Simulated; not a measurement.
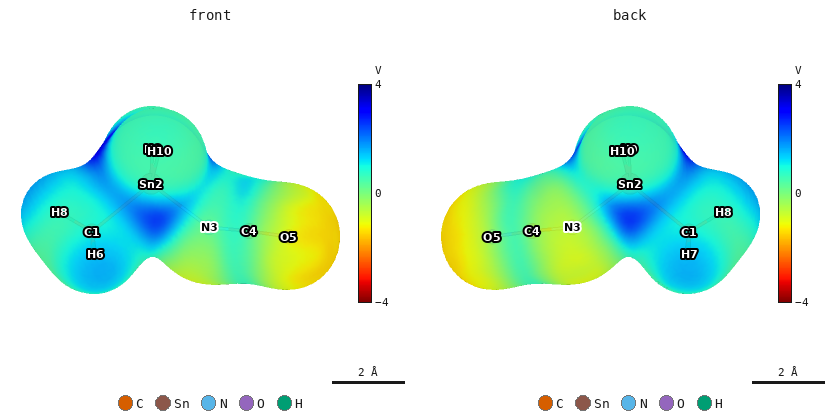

Figure. C₂H₅NOSn (SMILES [CH3][SnH2][N]=C=O). The molecular electrostatic potential painted on the density surface at 0.004 e/bohr³, seen from the front and from behind; the colour scale runs from red (negative) to blue (positive).

Geometry: PBE0-D4/def2-TZVP; core potentials replace the inner electrons of Sn.

All numbers below come from an electronic-structure code, RKS PBE0-D4/def2-TZVPP.

The calculation's input:

```
crystal:
  periodic: [false, false, false]
  atoms:
    - {symbol: C, position_ang: [-1.755617, -0.204029, 0.431671]}
    - {symbol: Sn, position_ang: [0.046314, -0.529971, -0.642205]}
    - {symbol: N, position_ang: [1.470301, 0.362623, 0.497635]}
    - {symbol: C, position_ang: [2.465600, 1.022346, 0.391540]}
    - {symbol: O, position_ang: [3.440153, 1.668352, 0.355920]}
    - {symbol: H, position_ang: [-1.942937, 0.866635, 0.507385]}
    - {symbol: H, position_ang: [-1.656348, -0.622765, 1.432740]}
    - {symbol: H, position_ang: [-2.593755, -0.681094, -0.076608]}
    - {symbol: H, position_ang: [0.509509, -2.167966, -0.728140]}
    - {symbol: H, position_ang: [0.099780, 0.234668, -2.166940]}
basis:
  gaussian: {orbitals: def2-TZVPP}
hamiltonian: {xc: pbe0, dispersion: d4}
output: {orbitals: {seedname: orbitals}}
```

Run with:

```sh
dft run in.yaml --threads 2 --pin off --events-out ev --progress --plain --max-ram 22528MiB --backend cpu
```

Where is the surface potential most negative and most positive?

The most negative region (about −1.5 V) lies over O5, the most positive (about +3.2 V) over Sn2. O5 is a likely acceptor of a hydrogen bond.

Run time: the PBE0-D4/def2-TZVPP single point behind this (10 atoms in its input) took 4 s on 2 threads of AMD EPYC 7R13. The host was shared with other jobs. The program was a development build.
